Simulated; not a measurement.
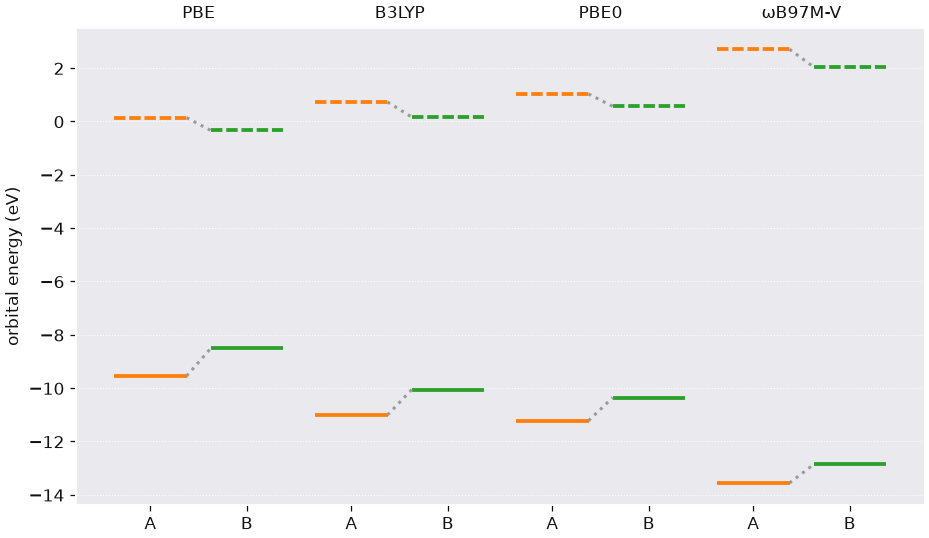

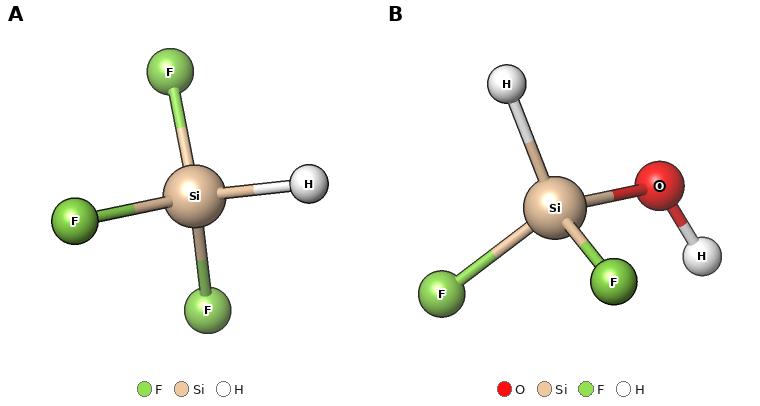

One change: A, SiHF₃ (SMILES F[SiH](F)F), becomes B, SiH₂OF₂ (SMILES O[SiH](F)F). F on Si is replaced by OH. HOMO (solid) and LUMO (dashed) computed in def2-TZVPP at PBE0-D4/def2-TZVP geometries, both minima by their frequencies, gas phase. Empty levels above zero depend strongly on the basis.

What does the change do to HOMO and LUMO?

Answer. PBE: the HOMO rises by 1.04 eV, the LUMO falls by 0.48 eV, and the separation goes from 9.69 to 8.17 eV. B3LYP: the HOMO rises by 0.95 eV, the LUMO falls by 0.56 eV, and the separation goes from 11.73 to 10.22 eV. PBE0: the HOMO rises by 0.86 eV, the LUMO falls by 0.46 eV, and the separation goes from 12.25 to 10.92 eV. ωB97M-V: the HOMO rises by 0.69 eV, the LUMO falls by 0.66 eV, and the separation goes from 16.26 to 14.91 eV.

Do the functionals agree on the effect?

Answer. They agree on the direction for both levels; the HOMO shift lies between 0.69 and 1.04 eV and the LUMO shift between −0.66 and −0.46 eV, while the separations themselves differ by up to 6.7 eV between functionals.
